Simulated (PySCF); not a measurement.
# C₆H₁₄O: geometry relaxation

The run: geometry relaxation of C₆H₁₄O, SMILES CCCCCCO. Method and program: PBE0-D3(BJ)/def2-SVP geometry optimisation from a GFN2-xTB Hessian, gas phase (PySCF 2.14.0).

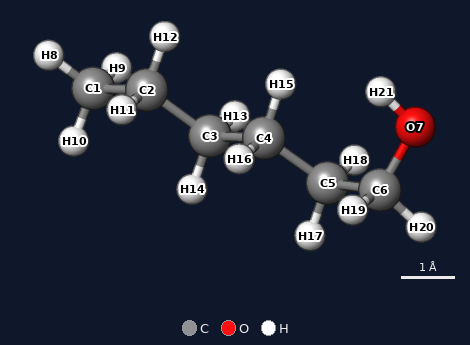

Fig. 1: The input geometry (ball-and-stick view, seen at a tilt; atoms are numbered from 1 in the order of the input). Bond lengths as drawn: C–C 1.52 to 1.53 Å, C–H 1.09 to 1.10 Å, C–O 1.41 Å and H–O 0.96 Å.

## Input
```
{"job": {"kind": "geom", "xc": "PBE0", "basis": "def2-SVP", "d3": "d3bj", "grid": 1, "maxiter": 40}, "charge": 0, "multiplicity": 1}
C      3.333448    -0.152597    -0.019123
C      1.977531     0.254429     0.544108
C      0.830006    -0.193854    -0.358172
C     -0.532230     0.214841     0.197577
C     -1.677404    -0.259057    -0.697256
C     -3.046728     0.224403    -0.211895
O     -3.459039    -0.374156     0.993278
H      4.135418     0.174347     0.638521
H      3.394067    -1.233713    -0.123347
H      3.489572     0.294173    -0.998582
H      1.943811     1.340472     0.658477
H      1.850790    -0.186306     1.535875
H      0.862539    -1.280188    -0.469305
H      0.959926     0.243425    -1.350927
H     -0.642149    -0.210387     1.199172
H     -0.571441     1.303889     0.290081
H     -1.523278     0.115790    -1.710843
H     -1.684635    -1.350147    -0.736906
H     -3.034384     1.320358    -0.109872
H     -3.814937    -0.043701    -0.941227
H     -2.799805    -0.185079     1.669895
```

The first line tells a small driver script what to run in PySCF; the rest is the geometry in Å.

Machine: 1 CPU thread, shared host.

Run as:
```bash
OMP_NUM_THREADS=1 python <driver script> task.json out
```

## Log
```
step      E/eV     max force
  0     -8481.90473   1.0705
  1     -8481.96155   0.4931
  2     -8481.96116   0.4882
  3     -8481.96768   0.1048
  4     -8481.96228   0.7861
  5     -8481.96866   0.0320
  6     -8481.96867   0.3001
  7     -8481.96933   0.0560
  8     -8481.96950   0.0625
  9     -8481.96956   0.0822
 10     -8481.96974   0.0422
 11     -8481.96979   0.0073
```

## Trajectory as extended XYZ (Å, eV, eV/Å), 12 frames, from step=0 to step=11
```
21
Properties=species:S:1:pos:R:3:forces:R:3 step=0 energy=-8481.90473
C     3.3334   -0.1526   -0.0191   -0.5110   0.2540   0.3850
C     1.9775    0.2544    0.5441    0.1850  -0.4460  -0.7600
C     0.8300   -0.1939   -0.3582   -0.1090   0.5080   0.9360
C    -0.5322    0.2148    0.1976    0.0680  -0.5220  -0.8910
C    -1.6774   -0.2591   -0.6973   -0.3630   0.6030   0.7620
C    -3.0467    0.2244   -0.2119    0.2990  -0.4980   0.3080
O    -3.4590   -0.3742    0.9933    0.1130  -0.0650   0.0360
H     4.1354    0.1743    0.6385    0.4190   0.0900   0.2040
H     3.3941   -1.2337   -0.1233    0.0960  -0.4590  -0.0790
H     3.4896    0.2942   -0.9986    0.1320   0.1540  -0.4320
H     1.9438    1.3405    0.6585   -0.0560   0.3590   0.1360
H     1.8508   -0.1863    1.5359   -0.0870  -0.0570   0.3710
H     0.8625   -1.2802   -0.4693    0.0190  -0.3770  -0.1350
H     0.9599    0.2434   -1.3509    0.0410   0.0720  -0.3900
H    -0.6421   -0.2104    1.1992   -0.0590  -0.0710   0.3780
H    -0.5714    1.3039    0.2901   -0.0250   0.3590   0.1160
H    -1.5233    0.1158   -1.7108    0.0950   0.0850  -0.3930
H    -1.6846   -1.3501   -0.7369   -0.0280  -0.3710  -0.0990
H    -3.0344    1.3204   -0.1099   -0.0130   0.3010  -0.1420
H    -3.8149   -0.0437   -0.9412   -0.1860   0.0390  -0.2460
H    -2.7998   -0.1851    1.6699   -0.0280   0.0430  -0.0640
21
Properties=species:S:1:pos:R:3:forces:R:3 step=1 energy=-8481.96155
C     3.3403   -0.1624    0.0004   -0.1460   0.0660   0.0900
C     1.9791    0.2414    0.5427    0.0330  -0.1020  -0.1900
C     0.8291   -0.1822   -0.3618   -0.0330   0.1190   0.2420
C    -0.5396    0.2093    0.1781    0.0040  -0.1080  -0.2390
C    -1.6905   -0.2355   -0.7166   -0.1380   0.0690   0.2260
C    -3.0623    0.1876   -0.2005    0.0790  -0.0410   0.1280
O    -3.3890   -0.3707    1.0502    0.3690   0.1920   0.1880
H     4.1483    0.1549    0.6697    0.1350   0.0290   0.0700
H     3.4087   -1.2514   -0.1168    0.0370  -0.1440  -0.0290
H     3.5215    0.2896   -0.9832    0.0480   0.0440  -0.1300
H     1.9469    1.3337    0.6807   -0.0200   0.0870   0.0520
H     1.8346   -0.2011    1.5409   -0.0280  -0.0030   0.1010
H     0.8622   -1.2745   -0.5047    0.0050  -0.0890  -0.0490
H     0.9665    0.2641   -1.3598    0.0150   0.0080  -0.1080
H    -0.6577   -0.2339    1.1811   -0.0340  -0.0120   0.0880
H    -0.5798    1.3042    0.3084   -0.0040   0.0810   0.0450
H    -1.5522    0.1827   -1.7263    0.0090   0.0080  -0.0830
H    -1.6749   -1.3332   -0.8157    0.0040  -0.0440  -0.0340
H    -3.1130    1.2984   -0.1715   -0.0310  -0.0650  -0.0240
H    -3.8443   -0.1543   -0.8974    0.0210   0.0430   0.0020
H    -2.7430   -0.0499    1.7017   -0.3250  -0.1360  -0.3450
21
Properties=species:S:1:pos:R:3:forces:R:3 step=2 energy=-8481.96116
C     3.3499   -0.1423   -0.0062    0.0810  -0.0540  -0.0640
C     1.9848    0.2505    0.5306   -0.0480   0.0460   0.1450
C     0.8273   -0.2192   -0.3381    0.0160  -0.0400  -0.1720
C    -0.5406    0.1941    0.1811   -0.0170   0.0700   0.1190
C    -1.7025   -0.2275   -0.7070    0.0840  -0.0650  -0.0990
C    -3.0590    0.2234   -0.1944   -0.0330   0.0030  -0.0610
O    -3.4354   -0.3830    1.0096   -0.3250  -0.1940  -0.2220
H     4.1646    0.2123    0.6457   -0.0470  -0.0130  -0.0240
H     3.4477   -1.2386   -0.0929   -0.0120   0.0650   0.0080
H     3.5214    0.2806   -1.0112   -0.0120  -0.0190   0.0510
H     1.9307    1.3501    0.6394    0.0060  -0.0510  -0.0120
H     1.8559   -0.1536    1.5532    0.0120   0.0240  -0.0680
H     0.8641   -1.3204   -0.4393   -0.0010   0.0400   0.0070
H     0.9584    0.1758   -1.3655   -0.0100  -0.0260   0.0840
H    -0.6757   -0.2315    1.1954    0.0140   0.0200  -0.0420
H    -0.5622    1.2943    0.3102   -0.0040  -0.0590  -0.0090
H    -1.5529    0.1830   -1.7229   -0.0110  -0.0020   0.0480
H    -1.7104   -1.3283   -0.8140   -0.0120   0.0630   0.0100
H    -3.0703    1.3291   -0.1107    0.0170   0.0730  -0.0030
H    -3.8375   -0.0392   -0.9261   -0.0260  -0.0180  -0.0310
H    -2.7673   -0.1927    1.6626    0.3290   0.1360   0.3340
21
Properties=species:S:1:pos:R:3:forces:R:3 step=3 energy=-8481.96768
C     3.3458   -0.1584    0.0036    0.0000   0.0060  -0.0070
C     1.9804    0.2460    0.5353    0.0060   0.0010   0.0040
C     0.8276   -0.1938   -0.3558   -0.0050  -0.0080   0.0040
C    -0.5412    0.2100    0.1711    0.0020  -0.0030   0.0070
C    -1.6994   -0.2298   -0.7130   -0.0060   0.0120  -0.0080
C    -3.0621    0.2004   -0.1922    0.0130  -0.0050   0.0030
O    -3.4009   -0.3835    1.0375   -0.0520  -0.0510  -0.0590
H     4.1566    0.1713    0.6706    0.0010   0.0000   0.0010
H     3.4257   -1.2522   -0.1015    0.0000  -0.0080   0.0000
H     3.5336    0.2804   -0.9898   -0.0030  -0.0020   0.0040
H     1.9411    1.3426    0.6614    0.0010   0.0020   0.0020
H     1.8356   -0.1746    1.5463    0.0010  -0.0040   0.0030
H     0.8599   -1.2911   -0.4835   -0.0020  -0.0030   0.0000
H     0.9661    0.2274   -1.3680    0.0000   0.0050  -0.0130
H    -0.6667   -0.2170    1.1840    0.0030  -0.0030   0.0000
H    -0.5741    1.3082    0.2973    0.0010   0.0050   0.0020
H    -1.5628    0.1828   -1.7283   -0.0030   0.0010   0.0030
H    -1.6910   -1.3288   -0.8160   -0.0030  -0.0040  -0.0020
H    -3.1005    1.3091   -0.1395    0.0000   0.0090   0.0030
H    -3.8448   -0.1058   -0.9031   -0.0130  -0.0070  -0.0130
H    -2.7379   -0.1265    1.6831    0.0580   0.0560   0.0670
21
Properties=species:S:1:pos:R:3:forces:R:3 step=4 energy=-8481.96228
C     3.3455   -0.1569    0.0023   -0.0240   0.0000   0.0380
C     1.9787    0.2314    0.5440    0.0140  -0.0020  -0.0750
C     0.8290   -0.1837   -0.3649   -0.0010   0.0130   0.0730
C    -0.5419    0.1991    0.1740    0.0050  -0.0240  -0.0510
C    -1.6954   -0.2385   -0.7181   -0.0300   0.0370   0.0500
C    -3.0624    0.1826   -0.1986   -0.0290   0.0100   0.0350
O    -3.3705   -0.3587    1.0624    0.4930   0.3410   0.4260
H     4.1543    0.1575    0.6786    0.0150  -0.0010   0.0020
H     3.4263   -1.2476   -0.1296    0.0050  -0.0080  -0.0040
H     3.5325    0.3070   -0.9788    0.0040   0.0110  -0.0230
H     1.9390    1.3240    0.7015   -0.0040   0.0000   0.0030
H     1.8320   -0.2193    1.5406   -0.0060  -0.0130   0.0270
H     0.8640   -1.2767   -0.5247    0.0010   0.0020  -0.0010
H     0.9681    0.2687   -1.3629    0.0050   0.0090  -0.0220
H    -0.6626   -0.2516    1.1761   -0.0130  -0.0010   0.0070
H    -0.5841    1.2947    0.3211    0.0030   0.0080   0.0000
H    -1.5607    0.1821   -1.7296    0.0080   0.0000  -0.0240
H    -1.6809   -1.3360   -0.8263    0.0080  -0.0260  -0.0050
H    -3.1266    1.2943   -0.1926   -0.0120  -0.1000   0.0130
H    -3.8468   -0.1757   -0.8880    0.0550   0.0400   0.0630
H    -2.7465    0.0202    1.7130   -0.4990  -0.2950  -0.5310
21
Properties=species:S:1:pos:R:3:forces:R:3 step=5 energy=-8481.96866
C     3.3459   -0.1570    0.0034   -0.0060   0.0010   0.0050
C     1.9800    0.2427    0.5373    0.0040  -0.0050  -0.0090
C     0.8279   -0.1946   -0.3566   -0.0020   0.0050   0.0100
C    -0.5414    0.2058    0.1719    0.0000  -0.0020  -0.0090
C    -1.6987   -0.2294   -0.7161   -0.0060  -0.0030   0.0060
C    -3.0621    0.1970   -0.1932    0.0060  -0.0030   0.0040
O    -3.3922   -0.3787    1.0431   -0.0010  -0.0210  -0.0190
H     4.1564    0.1745    0.6698    0.0040   0.0000   0.0020
H     3.4289   -1.2505   -0.1030    0.0000  -0.0060  -0.0020
H     3.5307    0.2837   -0.9894    0.0010   0.0020  -0.0060
H     1.9390    1.3385    0.6686    0.0000   0.0050   0.0020
H     1.8359   -0.1833    1.5460   -0.0010  -0.0040   0.0070
H     0.8610   -1.2912   -0.4885   -0.0010  -0.0070  -0.0020
H     0.9663    0.2310   -1.3671    0.0010   0.0030  -0.0070
H    -0.6678   -0.2283    1.1813   -0.0020  -0.0030   0.0020
H    -0.5744    1.3034    0.3048    0.0010   0.0020   0.0020
H    -1.5628    0.1889   -1.7290    0.0000   0.0000   0.0020
H    -1.6892   -1.3281   -0.8247    0.0000   0.0050   0.0000
H    -3.1071    1.3059   -0.1494   -0.0020   0.0010   0.0020
H    -3.8458   -0.1204   -0.8988   -0.0020   0.0000  -0.0020
H    -2.7395   -0.0929    1.6892    0.0040   0.0290   0.0130
21
Properties=species:S:1:pos:R:3:forces:R:3 step=6 energy=-8481.96867
C     3.3473   -0.1541    0.0000   -0.0040  -0.0020   0.0080
C     1.9810    0.2330    0.5423   -0.0020   0.0070  -0.0170
C     0.8295   -0.1894   -0.3601    0.0020  -0.0020   0.0150
C    -0.5410    0.2005    0.1739    0.0020  -0.0100  -0.0060
C    -1.6964   -0.2371   -0.7150   -0.0050   0.0190   0.0150
C    -3.0618    0.1884   -0.1973   -0.0070   0.0160   0.0040
O    -3.3834   -0.3653    1.0519    0.1890   0.1040   0.1940
H     4.1577    0.1656    0.6725    0.0030  -0.0020   0.0000
H     3.4316   -1.2454   -0.1276    0.0010   0.0010  -0.0020
H     3.5309    0.3061   -0.9842    0.0010   0.0010  -0.0040
H     1.9384    1.3265    0.6945    0.0000  -0.0070   0.0000
H     1.8379   -0.2126    1.5427   -0.0010  -0.0030   0.0040
H     0.8632   -1.2841   -0.5100    0.0010   0.0060  -0.0010
H     0.9687    0.2530   -1.3634    0.0010   0.0000  -0.0020
H    -0.6652   -0.2424    1.1794   -0.0040   0.0010   0.0030
H    -0.5793    1.2971    0.3141    0.0010   0.0070   0.0000
H    -1.5599    0.1785   -1.7286    0.0030   0.0040  -0.0170
H    -1.6849   -1.3352   -0.8201    0.0040  -0.0220  -0.0040
H    -3.1173    1.2982   -0.1752   -0.0030  -0.0270  -0.0010
H    -3.8442   -0.1509   -0.8953    0.0130   0.0100   0.0160
H    -2.7615   -0.0133    1.7047   -0.1940  -0.1000  -0.2060
21
Properties=species:S:1:pos:R:3:forces:R:3 step=7 energy=-8481.96933
C     3.3466   -0.1557    0.0019   -0.0050   0.0010   0.0050
C     1.9803    0.2369    0.5403    0.0020  -0.0010  -0.0110
C     0.8288   -0.1911   -0.3590    0.0000   0.0010   0.0100
C    -0.5413    0.2033    0.1724    0.0010  -0.0030  -0.0060
C    -1.6975   -0.2336   -0.7159   -0.0060   0.0000   0.0070
C    -3.0621    0.1913   -0.1952   -0.0040   0.0050   0.0090
O    -3.3853   -0.3702    1.0502    0.0410   0.0150   0.0170
H     4.1569    0.1676    0.6728    0.0030  -0.0010   0.0010
H     3.4298   -1.2479   -0.1181    0.0010  -0.0050  -0.0020
H     3.5316    0.2973   -0.9853    0.0010   0.0010  -0.0040
H     1.9388    1.3312    0.6843    0.0000   0.0010   0.0010
H     1.8363   -0.2009    1.5440   -0.0010  -0.0030   0.0050
H     0.8621   -1.2865   -0.5017    0.0000  -0.0010  -0.0010
H     0.9681    0.2445   -1.3651    0.0010   0.0020  -0.0050
H    -0.6666   -0.2354    1.1798   -0.0020  -0.0020   0.0020
H    -0.5774    1.3005    0.3092    0.0010   0.0030   0.0010
H    -1.5619    0.1835   -1.7293    0.0010   0.0000  -0.0030
H    -1.6860   -1.3322   -0.8229    0.0010  -0.0020  -0.0010
H    -3.1143    1.3009   -0.1657   -0.0030  -0.0160   0.0030
H    -3.8456   -0.1406   -0.8951    0.0090   0.0060   0.0110
H    -2.7503   -0.0460    1.6978   -0.0410  -0.0030  -0.0380
21
Properties=species:S:1:pos:R:3:forces:R:3 step=8 energy=-8481.96950
C     3.3471   -0.1549    0.0007   -0.0040   0.0000   0.0040
C     1.9809    0.2355    0.5410    0.0020  -0.0030  -0.0090
C     0.8291   -0.1912   -0.3586   -0.0010   0.0040   0.0080
C    -0.5410    0.2026    0.1731    0.0010  -0.0030  -0.0070
C    -1.6969   -0.2346   -0.7155   -0.0060   0.0000   0.0060
C    -3.0619    0.1904   -0.1956    0.0020   0.0000   0.0020
O    -3.3854   -0.3698    1.0499    0.0460   0.0180   0.0350
H     4.1576    0.1668    0.6721    0.0030  -0.0010   0.0010
H     3.4307   -1.2466   -0.1226    0.0000  -0.0030  -0.0010
H     3.5313    0.3012   -0.9853    0.0010   0.0010  -0.0040
H     1.9386    1.3295    0.6876    0.0000   0.0020   0.0010
H     1.8378   -0.2048    1.5437   -0.0010  -0.0020   0.0040
H     0.8625   -1.2864   -0.5027    0.0000  -0.0030  -0.0010
H     0.9684    0.2457   -1.3642    0.0010   0.0010  -0.0040
H    -0.6667   -0.2365    1.1802   -0.0020  -0.0010   0.0020
H    -0.5774    1.2998    0.3100    0.0010   0.0030   0.0010
H    -1.5610    0.1820   -1.7292    0.0000   0.0000  -0.0010
H    -1.6851   -1.3333   -0.8220    0.0000   0.0010   0.0000
H    -3.1150    1.2995   -0.1673   -0.0020  -0.0050   0.0010
H    -3.8446   -0.1427   -0.8954    0.0030   0.0030   0.0030
H    -2.7578   -0.0351    1.6996   -0.0450  -0.0110  -0.0420
21
Properties=species:S:1:pos:R:3:forces:R:3 step=9 energy=-8481.96956
C     3.3480   -0.1539   -0.0009    0.0020  -0.0020  -0.0030
C     1.9817    0.2298    0.5439   -0.0010   0.0030   0.0000
C     0.8301   -0.1874   -0.3604    0.0010  -0.0030   0.0010
C    -0.5406    0.2021    0.1731    0.0000   0.0010  -0.0010
C    -1.6956   -0.2388   -0.7147   -0.0020   0.0010   0.0010
C    -3.0617    0.1850   -0.1971   -0.0100   0.0090   0.0100
O    -3.3800   -0.3629    1.0560    0.0530   0.0320   0.0360
H     4.1585    0.1582    0.6751   -0.0020  -0.0020  -0.0030
H     3.4311   -1.2442   -0.1392   -0.0010   0.0070   0.0010
H     3.5329    0.3154   -0.9809   -0.0010  -0.0040   0.0060
H     1.9391    1.3223    0.7034    0.0000  -0.0070  -0.0010
H     1.8387   -0.2222    1.5418    0.0000   0.0020  -0.0050
H     0.8629   -1.2815   -0.5144    0.0000   0.0050   0.0010
H     0.9707    0.2583   -1.3622    0.0000  -0.0010   0.0020
H    -0.6657   -0.2387    1.1795    0.0000   0.0000   0.0000
H    -0.5798    1.2992    0.3110    0.0000   0.0000   0.0000
H    -1.5605    0.1746   -1.7299    0.0000   0.0000   0.0000
H    -1.6815   -1.3378   -0.8177    0.0000  -0.0010   0.0000
H    -3.1215    1.2943   -0.1812    0.0000  -0.0190   0.0020
H    -3.8440   -0.1603   -0.8921    0.0100   0.0050   0.0120
H    -2.7718    0.0056    1.7064   -0.0510  -0.0260  -0.0590
21
Properties=species:S:1:pos:R:3:forces:R:3 step=10 energy=-8481.96974
C     3.3480   -0.1557   -0.0003   -0.0010   0.0030  -0.0010
C     1.9821    0.2316    0.5428    0.0000  -0.0040   0.0030
C     0.8302   -0.1873   -0.3600    0.0000   0.0010  -0.0020
C    -0.5402    0.2044    0.1722    0.0000   0.0010   0.0010
C    -1.6952   -0.2365   -0.7155   -0.0030  -0.0010  -0.0020
C    -3.0617    0.1840   -0.1955    0.0060  -0.0080  -0.0100
O    -3.3795   -0.3712    1.0536    0.0260   0.0120   0.0310
H     4.1590    0.1582    0.6743    0.0000   0.0000   0.0000
H     3.4301   -1.2463   -0.1342    0.0000  -0.0030   0.0000
H     3.5334    0.3095   -0.9820    0.0010   0.0000   0.0000
H     1.9408    1.3244    0.6985    0.0000   0.0030   0.0000
H     1.8385   -0.2168    1.5421    0.0000   0.0010  -0.0010
H     0.8625   -1.2817   -0.5110   -0.0010  -0.0010   0.0000
H     0.9711    0.2555   -1.3631    0.0000  -0.0010   0.0010
H    -0.6666   -0.2349    1.1791    0.0010   0.0000  -0.0010
H    -0.5784    1.3017    0.3087    0.0000   0.0000   0.0000
H    -1.5614    0.1789   -1.7303   -0.0010  -0.0010   0.0040
H    -1.6797   -1.3354   -0.8204   -0.0010   0.0060   0.0000
H    -3.1223    1.2923   -0.1731    0.0000   0.0100   0.0010
H    -3.8433   -0.1573   -0.8921   -0.0040  -0.0020  -0.0070
H    -2.7763   -0.0003    1.7057   -0.0220  -0.0140  -0.0170
21
Properties=species:S:1:pos:R:3:forces:R:3 step=11 energy=-8481.96979
C     3.3477   -0.1570    0.0008    0.0000   0.0010  -0.0010
C     1.9819    0.2323    0.5425    0.0000  -0.0020   0.0010
C     0.8302   -0.1863   -0.3608    0.0000   0.0020  -0.0010
C    -0.5402    0.2059    0.1710    0.0000   0.0000   0.0000
C    -1.6953   -0.2353   -0.7164   -0.0020  -0.0020   0.0000
C    -3.0617    0.1828   -0.1947    0.0020  -0.0030  -0.0030
O    -3.3768   -0.3731    1.0550   -0.0010  -0.0030  -0.0030
H     4.1584    0.1562    0.6759    0.0000   0.0000   0.0000
H     3.4285   -1.2479   -0.1322    0.0000  -0.0020   0.0000
H     3.5346    0.3071   -0.9810    0.0000   0.0000  -0.0010
H     1.9416    1.3252    0.6972    0.0000   0.0020   0.0000
H     1.8369   -0.2151    1.5420    0.0000   0.0000   0.0000
H     0.8620   -1.2807   -0.5116    0.0000  -0.0010   0.0000
H     0.9716    0.2562   -1.3639    0.0000   0.0000   0.0000
H    -0.6665   -0.2331    1.1781    0.0000   0.0000  -0.0010
H    -0.5784    1.3032    0.3072    0.0000   0.0000   0.0000
H    -1.5628    0.1813   -1.7308   -0.0010  -0.0010   0.0030
H    -1.6785   -1.3341   -0.8225   -0.0010   0.0040   0.0000
H    -3.1242    1.2911   -0.1721    0.0000   0.0030   0.0010
H    -3.8438   -0.1599   -0.8904   -0.0010  -0.0010  -0.0020
H    -2.7741   -0.0018    1.7063    0.0030   0.0030   0.0060
```

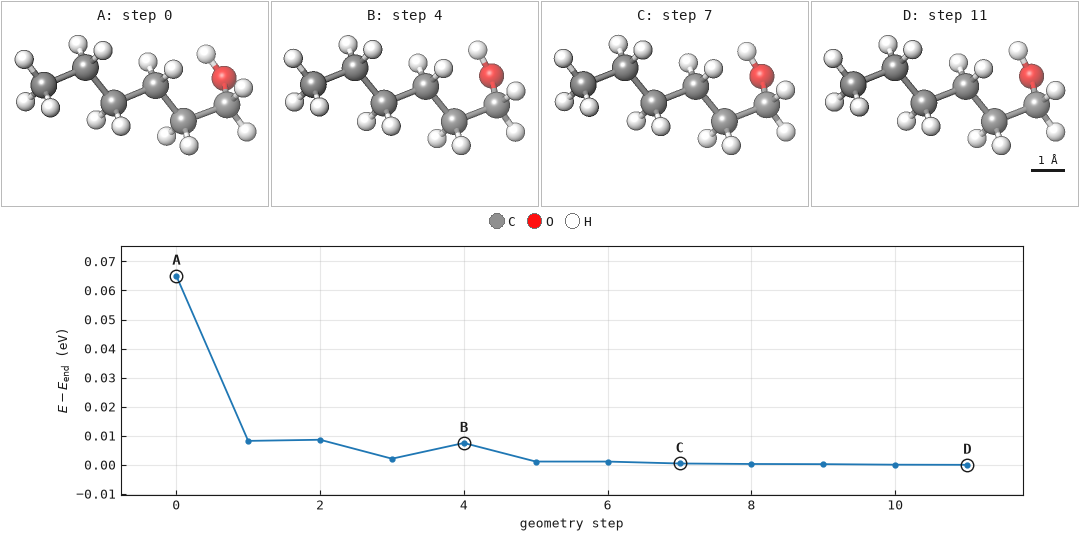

Fig. 2: Frames of the relaxation (ball-and-stick view, seen at a tilt) above the curves, on which the letters mark them (steps are counted from 0).

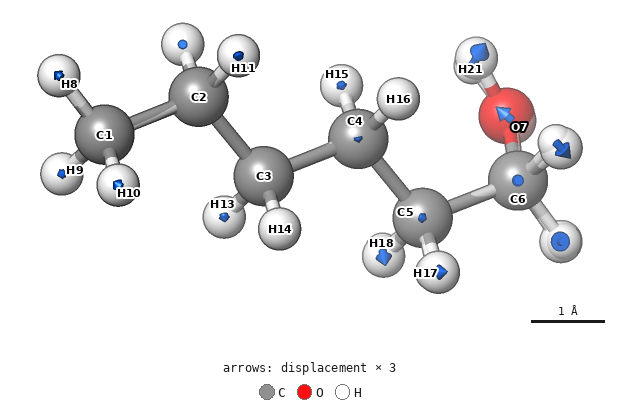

Fig. 3: Start (faint) and end (solid) with the displacements as blue arrows, magnified 3 times (ball-and-stick view, seen at a tilt). The two geometries are laid on each other by the best rigid fit. The largest move after the best rigid fit is that of H21, 0.19 Å. Largest moves by element: H 0.19 Å, O 0.10 Å, C 0.05 Å. Among the contacts that change: C1–H10 1.088 → 1.102 Å, C3–H13 1.092 → 1.105 Å, C6–H19 1.101 → 1.110 Å, C2–C3 1.527 → 1.522 Å. After 11 geometry steps the energy has fallen by 0.065 eV. The largest force component goes from 0.94 to 0.006 eV/Å. (Atoms are counted from 1 in the order of the input.)

## Summary

```tsv
quantity	value
outcome	converged
total energy	−311.706643 hartree
wall time	2.5 min
peak memory	0.67 GiB
```

Hardware used: one thread of Intel Xeon at 2.6 GHz. The machine was shared with other jobs.
